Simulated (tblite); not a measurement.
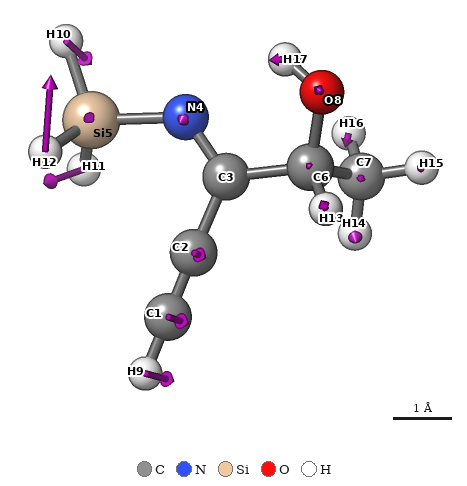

A relaxation of C5H9NOSi. The starting structure is drawn; purple arrows show the displacements, at their true length. The two geometries are superimposed by the best rigid fit.

The picture is a ball-and-stick view, seen face on.

Level of theory: GFN2-xTB geometry optimisation, gas phase in tblite 0.8.0. 

Atoms of which element are displaced furthest, and by how much?

Answer. Hydrogen: up to 1.37 Å, against 0.61 Å for carbon.

What did the optimiser do to the structure, and how much energy did it gain?

Answer. The largest move after the best rigid fit is that of H12, 1.37 Å. Largest moves by element: H 1.37 Å, C 0.61 Å, N 0.26 Å, Si 0.24 Å, O 0.21 Å. Some distances before and after: C3–N4 1.300 → 1.261 Å, C6–O8 1.427 → 1.399 Å, Si5–H12 1.488 → 1.461 Å, C2–C3 1.443 → 1.421 Å. Among the angles between lasting bonds that change: C3–N4–Si5 124.7° → 135.6°, N4–Si5–H11 109.3° → 117.0°, N4–Si5–H10 108.4° → 102.6°. Among other motions, groups turn about N4–Si5 by about 60°. After 160 geometry steps the energy has fallen by 0.255 eV. The run took 1.9 s on 1 thread of Arm Neoverse N1 (shared host).
